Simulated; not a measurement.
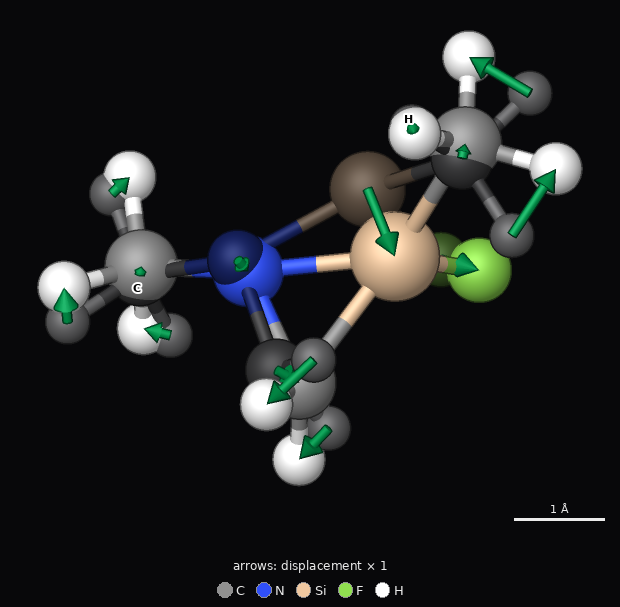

This is a relaxation of C$_{3}$H$_{8}$FNSi. The starting structure is drawn faded, the final one solid; green arrows show the displacements, at their true length. The two geometries are superimposed by the best rigid fit.

The picture is a ball-and-stick view, seen at a tilt.

The run was meant to prepare an end point of a later path (inversion) calculation, from a guessed geometry; whether the relaxed structure still is that end point isn't judged here.

Method: RHF/6-31G*.

Input file:
```yaml
crystal:
  periodic: [false, false, false]
  atoms:
    - { symbol: C, position_ang: [-1.2863, -1.6718, 0.6493] }
    - { symbol: "N", position_ang: [-0.3692, -0.7602, -0.0117] }
    - { symbol: C, position_ang: [-1.0032, 0.0865, -0.9889] }
    - { symbol: Si, position_ang: [0.7279, 0.2957, 0.6896] }
    - { symbol: C, position_ang: [1.9811, 1.0845, -0.3482] }
    - { symbol: F, position_ang: [-0.1194, 1.4046, 1.5688] }
    - { symbol: H, position_ang: [-2.0721, -1.0624, 1.1927] }
    - { symbol: H, position_ang: [-0.8029, -2.291, 1.3344] }
    - { symbol: H, position_ang: [-1.8412, -2.2377, -0.0605] }
    - { symbol: H, position_ang: [-1.5966, 0.8992, -0.5913] }
    - { symbol: H, position_ang: [-0.3582, 0.3884, -1.7922] }
    - { symbol: H, position_ang: [1.5908, 1.9143, -0.92] }
    - { symbol: H, position_ang: [2.4017, 0.3971, -1.0208] }
    - { symbol: H, position_ang: [2.7346, 1.5235, 0.3277] }
basis:
  gaussian: { orbitals: "6-31G*" }
hamiltonian:
  xc: hf
relax:
  f_tol: 0.015
  max_steps: 40
```

Command:
```bash
dft run input.yaml --threads 2 --pin off --max-ram 3072MiB --backend cpu --events-out ev --progress --plain --runs-dir out
```

> What did the optimiser do to the structure, and how much energy did it gain?

The energy falls by 359.9 kJ/mol in 15 geometry steps. The largest force component goes from 2.6 to 0.012 eV/Å. H12 moves most after the best rigid fit: 0.90 Å. By element the largest moves are H 0.90 Å, Si 0.86 Å, F 0.49 Å, C 0.32 Å, N 0.21 Å. Among the contacts that change: C3–Si4 2.420 → 1.824 Å, N2–C3 1.440 → 1.497 Å, Si4–F6 1.649 → 1.596 Å, Si4–C5 1.808 → 1.860 Å. New bonds form: C3–Si4 (2.42 → 1.82 Å). Bond angles that change, for instance: C3–N2–Si4 101.6° → 70.4°, C1–N2–Si4 128.2° → 151.5°, N2–Si4–F6 108.1° → 119.8°. The run took 63 s on 2 threads of Arm Neoverse N1 (shared host), peak memory 0.24 GiB.
